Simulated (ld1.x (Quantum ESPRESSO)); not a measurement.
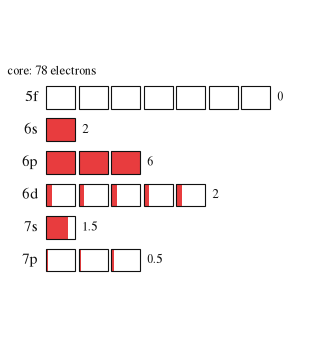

**Figure 1.** The valence shells of the reference configuration: a box for each of the 2l + 1 orbitals, shaded by the share of the shell that is filled, with the electron count at the right.

Th: pseudopotential generation

System: thorium (Th, Z = 90), core [Xe] 4f14 5d10, reference valence 5f0 6s2 6p6 6d2 7s1.5 7p0.5, valence charge 12.
Method: ultrasoft potential, PBE, scalar-relativistic, made with ld1.x (Quantum ESPRESSO) 7.5.

## Input file
```
 &input
   title='Th', zed=90., rel=1, dft='PBE', iswitch=3,
   config='[Rn] 5f0 6d2 7s1.5 7p0.5',
   nld=4, rlderiv=3.65, eminld=-5.0, emaxld=5.0, deld=0.02
 /
 &inputp
   pseudotype=3, tm=.true., lloc=-1, rcloc=1.65,
   nlcc=.true., new_core_ps=.true., rcore=1.20,
   file_pseudopw='Th.UPF', file_wfcaegen='ae.wfc', file_wfcncgen='nc.wfc', file_beta='beta', file_chi='chi', file_wfcusgen='us.wfc'
 /
8
6S  1  0   2.00   0.00  2.00  2.45  0.0
7S  2  0   1.50   0.00  2.00  2.45  0.0
6P  2  1   6.00   0.00  2.40  3.00  0.0
7P  3  1   0.50   0.00  2.40  3.00  0.0
6D  3  2   2.00   0.00  3.15  3.35  0.0
6D  3  2   0.00   0.20  3.15  3.35  0.0
5F  4  3   0.00   0.00  1.65  2.10  0.0
5F  4  3   0.00   2.65  1.65  2.10  0.0
 &test
   configts(1)='5f0 6s2 6p6 6d2 7s1.5 7p0.5'
 /
```

Command:
```bash
ld1.x < Th.in > Th.out
```

## The program's output
```
     Program LD1 v.7.5
     --------------------------- All-electron run ----------------------------

     Th
     scalar relativistic calculation

     atomic number is 90.00
     dft =PBE   lsd =0 sic =0 latt =0  beta=0.20 tr2=1.0E-14
     Exchange-correlation= PBE
                           (   1   4   3   4   0   0   0)
     mesh =1289 r(mesh) =  99.50325 a.u. xmin = -7.00 dx = 0.01250
     1 Ry =  13.60569312 eV, c = 137.03599908

     n l     nl                  e(Ry)          e(Ha)          e(eV)
     1 0     1S 1( 2.00)     -8089.5937     -4044.7969   -110064.5297
     2 0     2S 1( 2.00)     -1500.1054      -750.0527    -20409.9738
     2 1     2P 1( 6.00)     -1254.6742      -627.3371    -17070.7123
     3 0     3S 1( 2.00)      -376.0123      -188.0062     -5115.9086
     3 1     3P 1( 6.00)      -307.5234      -153.7617     -4184.0687
     4 0     4S 1( 2.00)       -94.5809       -47.2905     -1286.8394
     4 1     4P 1( 6.00)       -72.2001       -36.1001      -982.3326
     3 2     3D 1(10.00)      -246.2768      -123.1384     -3350.7671
     5 0     5S 1( 2.00)       -20.8701       -10.4350      -283.9518
     5 1     5P 1( 6.00)       -14.0566        -7.0283      -191.2500
     4 2     4D 1(10.00)       -49.0481       -24.5240      -667.3328
     6 0     6S 1( 2.00)        -3.4226        -1.7113       -46.5675
     5 2     5D 1(10.00)        -6.7308        -3.3654       -91.5774
     4 3     4F 1(14.00)       -24.2614       -12.1307      -330.0933
     6 1     6P 1( 6.00)        -1.7639        -0.8819       -23.9991
     5 3     5F 1( 0.00)        -0.3284        -0.1642        -4.4682
     6 2     6D 1( 2.00)        -0.2657        -0.1329        -3.6156
     7 0     7S 1( 1.50)        -0.3550        -0.1775        -4.8299
     7 1     7P 1( 0.50)        -0.1154        -0.0577        -1.5703

     final scf error:  8.0E-15 reached in  25 iterations

     Etot =  -52895.115405 Ry,  -26447.557702 Ha, -719674.707901 eV

     Ekin =   61732.139166 Ry,   30866.069583 Ha,  839908.541317 eV
     Encl = -133464.107269 Ry,  -66732.053634 Ha,-1815871.686436 eV
     Eh   =   19743.682917 Ry,    9871.841459 Ha,  268626.490893 eV
     Exc  =    -906.830219 Ry,    -453.415110 Ha,  -12338.053676 eV

     normalization and overlap integrals

     s(1S/1S) =  1.000000  <r> =   0.0141  <r2> =    0.0003  r(max) =   0.0084
     s(2S/2S) =  1.000000  <r> =   0.0592  <r2> =    0.0042  r(max) =   0.0498
     s(2P/2P) =  1.000000  <r> =   0.0549  <r2> =    0.0037  r(max) =   0.0423
     s(3S/3S) =  1.000000  <r> =   0.1527  <r2> =    0.0267  r(max) =   0.1405
     s(3P/3P) =  1.000000  <r> =   0.1565  <r2> =    0.0284  r(max) =   0.1441
     s(4S/4S) =  1.000000  <r> =   0.3316  <r2> =    0.1240  r(max) =   0.3167
     s(4P/4P) =  1.000000  <r> =   0.3565  <r2> =    0.1442  r(max) =   0.3371
     s(3D/3D) =  1.000000  <r> =   0.1422  <r2> =    0.0236  r(max) =   0.1165
     s(5S/5S) =  1.000000  <r> =   0.6972  <r2> =    0.5430  r(max) =   0.6621
     s(5P/5P) =  1.000000  <r> =   0.7848  <r2> =    0.6909  r(max) =   0.7318
     s(4D/4D) =  1.000000  <r> =   0.3707  <r2> =    0.1581  r(max) =   0.3371
     s(6S/6S) =  1.000000  <r> =   1.5339  <r2> =    2.6256  r(max) =   1.4193
     s(5D/5D) =  1.000000  <r> =   0.9286  <r2> =    0.9792  r(max) =   0.8292
     s(4F/4F) =  1.000000  <r> =   0.3702  <r2> =    0.1610  r(max) =   0.2975
     s(6P/6P) =  1.000000  <r> =   1.8751  <r2> =    3.9504  r(max) =   1.6698
     s(5F/5F) =  1.000000  <r> =   1.5927  <r2> =    3.1715  r(max) =   1.1476
     s(6D/6D) =  1.000000  <r> =   3.0948  <r2> =   11.2818  r(max) =   2.3993
     s(7S/7S) =  1.000000  <r> =   4.0235  <r2> =   18.2504  r(max) =   3.4910
     s(7P/7P) =  1.000000  <r> =   5.8641  <r2> =   39.3913  r(max) =   4.8317

     ------------------------ End of All-electron run ------------------------

     --------------------- Generating US pseudopotential ---------------------

      Generating local potential from pseudized AE potential:
      Matching radius rcloc =   1.6500

      Local pseudo, rcloc= 1.649 Estimated cut-off energy=     9.12 Ry

      Computing core charge for nlcc:

       r > 1.21 : true rho core
      Core charge pseudized with two Bessel functions
      Integrated core pseudo-charge :  26.70

      Wfc   6S  rcut= 2.014  Using Troullier-Martins method
      Wfc-us  6S rcutus= 2.460  Estimated cut-off energy=     9.27 Ry

      Wfc   7S  rcut= 2.014  Using Troullier-Martins method
      Wfc-us  7S rcutus= 2.460  Estimated cut-off energy=    18.59 Ry

      Wfc   6P  rcut= 2.399  Using Troullier-Martins method
      Wfc-us  6P rcutus= 3.005  Estimated cut-off energy=     9.60 Ry

      Wfc   7P  rcut= 2.399  Using Troullier-Martins method
      Wfc-us  7P rcutus= 3.005  Estimated cut-off energy=    17.75 Ry

      Wfc   6D  rcut= 3.159  Using Troullier-Martins method
      Wfc-us  6D rcutus= 3.321  Estimated cut-off energy=    10.44 Ry

      Wfc   6D  rcut= 3.159  Using Troullier-Martins method
      Wfc-us  6D rcutus= 3.321  Estimated cut-off energy=    12.82 Ry

      Wfc   5F  rcut= 1.649  Using Troullier-Martins method
      Wfc-us  5F rcutus= 2.117  Estimated cut-off energy=    35.43 Ry

      Wfc   5F  rcut= 1.649  Using Troullier-Martins method
      Wfc-us  5F rcutus= 2.117  Estimated cut-off energy=    31.12 Ry

     ------------------- End of pseudopotential generation -------------------

     --------------------------- All-electron run ----------------------------

     Th
     scalar relativistic calculation

     atomic number is 90.00
     dft =PBE   lsd =0 sic =0 latt =0  beta=0.20 tr2=1.0E-14
     Exchange-correlation= PBE
                           (   1   4   3   4   0   0   0)
     mesh =1289 r(mesh) =  99.50325 a.u. xmin = -7.00 dx = 0.01250
     1 Ry =  13.60569312 eV, c = 137.03599908

     n l     nl                  e(Ry)          e(Ha)          e(eV)
     1 0     1S 1( 2.00)     -8089.5937     -4044.7969   -110064.5297
     2 0     2S 1( 2.00)     -1500.1054      -750.0527    -20409.9738
     2 1     2P 1( 6.00)     -1254.6742      -627.3371    -17070.7123
     3 0     3S 1( 2.00)      -376.0123      -188.0062     -5115.9086
     3 1     3P 1( 6.00)      -307.5234      -153.7617     -4184.0687
     4 0     4S 1( 2.00)       -94.5809       -47.2905     -1286.8394
     4 1     4P 1( 6.00)       -72.2001       -36.1001      -982.3326
     3 2     3D 1(10.00)      -246.2768      -123.1384     -3350.7671
     5 0     5S 1( 2.00)       -20.8701       -10.4350      -283.9518
     5 1     5P 1( 6.00)       -14.0566        -7.0283      -191.2500
     4 2     4D 1(10.00)       -49.0481       -24.5240      -667.3328
     6 0     6S 1( 2.00)        -3.4226        -1.7113       -46.5675
     5 2     5D 1(10.00)        -6.7308        -3.3654       -91.5774
     4 3     4F 1(14.00)       -24.2614       -12.1307      -330.0933
     6 1     6P 1( 6.00)        -1.7639        -0.8819       -23.9991
     5 3     5F 1( 0.00)        -0.3284        -0.1642        -4.4682
     6 2     6D 1( 2.00)        -0.2657        -0.1329        -3.6156
     7 0     7S 1( 1.50)        -0.3550        -0.1775        -4.8299
     7 1     7P 1( 0.50)        -0.1154        -0.0577        -1.5703

     final scf error:  8.0E-15 reached in  25 iterations

     Etot =  -52895.115405 Ry,  -26447.557702 Ha, -719674.707901 eV

     Ekin =   61732.139166 Ry,   30866.069583 Ha,  839908.541317 eV
     Encl = -133464.107269 Ry,  -66732.053634 Ha,-1815871.686436 eV
     Eh   =   19743.682917 Ry,    9871.841459 Ha,  268626.490893 eV
     Exc  =    -906.830219 Ry,    -453.415110 Ha,  -12338.053676 eV

     normalization and overlap integrals

     s(1S/1S) =  1.000000  <r> =   0.0141  <r2> =    0.0003  r(max) =   0.0084
     s(2S/2S) =  1.000000  <r> =   0.0592  <r2> =    0.0042  r(max) =   0.0498
     s(2P/2P) =  1.000000  <r> =   0.0549  <r2> =    0.0037  r(max) =   0.0423
     s(3S/3S) =  1.000000  <r> =   0.1527  <r2> =    0.0267  r(max) =   0.1405
     s(3P/3P) =  1.000000  <r> =   0.1565  <r2> =    0.0284  r(max) =   0.1441
     s(4S/4S) =  1.000000  <r> =   0.3316  <r2> =    0.1240  r(max) =   0.3167
     s(4P/4P) =  1.000000  <r> =   0.3565  <r2> =    0.1442  r(max) =   0.3371
     s(3D/3D) =  1.000000  <r> =   0.1422  <r2> =    0.0236  r(max) =   0.1165
     s(5S/5S) =  1.000000  <r> =   0.6972  <r2> =    0.5430  r(max) =   0.6621
     s(5P/5P) =  1.000000  <r> =   0.7848  <r2> =    0.6909  r(max) =   0.7318
     s(4D/4D) =  1.000000  <r> =   0.3707  <r2> =    0.1581  r(max) =   0.3371
     s(6S/6S) =  1.000000  <r> =   1.5339  <r2> =    2.6256  r(max) =   1.4193
     s(5D/5D) =  1.000000  <r> =   0.9286  <r2> =    0.9792  r(max) =   0.8292
     s(4F/4F) =  1.000000  <r> =   0.3702  <r2> =    0.1610  r(max) =   0.2975
     s(6P/6P) =  1.000000  <r> =   1.8751  <r2> =    3.9504  r(max) =   1.6698
     s(5F/5F) =  1.000000  <r> =   1.5927  <r2> =    3.1715  r(max) =   1.1476
     s(6D/6D) =  1.000000  <r> =   3.0948  <r2> =   11.2818  r(max) =   2.3993
     s(7S/7S) =  1.000000  <r> =   4.0235  <r2> =   18.2504  r(max) =   3.4910
     s(7P/7P) =  1.000000  <r> =   5.8641  <r2> =   39.3913  r(max) =   4.8317

     ------------------------ End of All-electron run ------------------------

     Computing logarithmic derivative in   3.64720

       Warning: n=3, l=1 expected 1 nodes, found 3
       Setting wfc to zero for this iteration
       (This warning will only be printed once per wavefunction)

       Zero norm: self consistency problem; state:  6 (l=  1, j=0.0)
       Zero norm: self consistency problem; state:  6 (l=  1, j=0.0)

       Warning: n=1, l=0 expected 0 nodes, found 1
       Setting wfc to zero for this iteration
       (This warning will only be printed once per wavefunction)

       Warning: n=2, l=1 expected 0 nodes, found 1
       Setting wfc to zero for this iteration
       (This warning will only be printed once per wavefunction)

       Zero norm: self consistency problem; state:  3 (l=  1, j=0.0)
       Zero norm: self consistency problem; state:  6 (l=  1, j=0.0)

 %%%%%%%%%%%%%%%%%%%%%%%%%%%%%%%%%%%%%%%%%%%%%%%%%%%%%%%%%%%%%%%%%%%%%%%%%%%%%%
     Error in routine chargeps (1):
     negative rho
 %%%%%%%%%%%%%%%%%%%%%%%%%%%%%%%%%%%%%%%%%%%%%%%%%%%%%%%%%%%%%%%%%%%%%%%%%%%%%%

     stopping ...
```

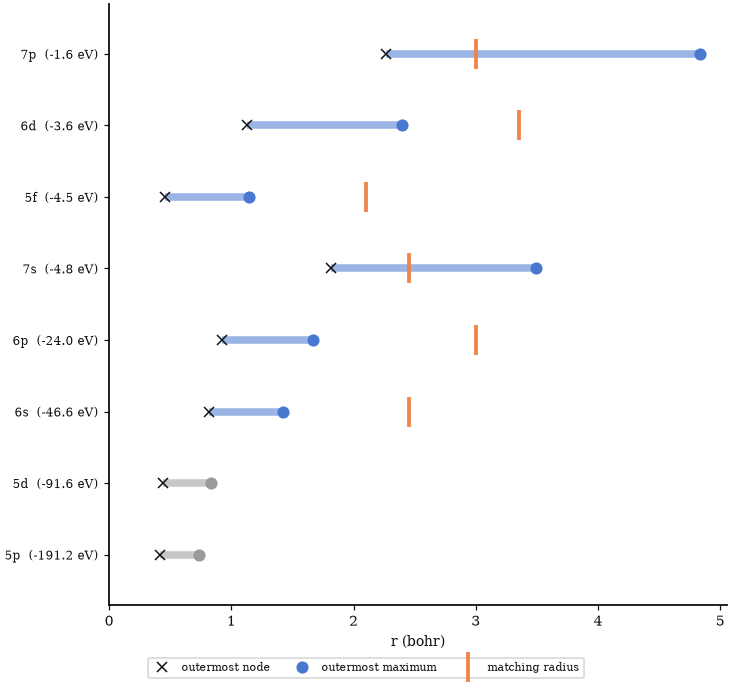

**Figure 2.** Outer shells of the all-electron reference atom: each bar runs from the outermost node (or the nucleus) to the outermost maximum of u(r); the tick is the radius chosen for the pseudo-wave. Shells without a tick have no pseudo-wave of their own. Levels, nodes and maxima are from ld1.x, scalar-relativistic.

- Radii against the shells: 6s: 2.45 bohr, outside the maximum; 6p: 3.00 bohr, outside the maximum; 7s: 2.45 bohr, between node and maximum; 5f: 2.10 bohr, outside the maximum; 6d: 3.35 bohr, outside the maximum; 7p: 3.00 bohr, between node and maximum.

## What the run reported

```
 quantity                      value
  outcome        ended with an error
 hardware  1 CPU thread, shared host
wall time                     0.87 s
```

## What went wrong

The generator stopped with the message “chargeps: negative rho”. In words: the spherical valence density built from the smooth waves and the augmentation charge turned negative at some radius.
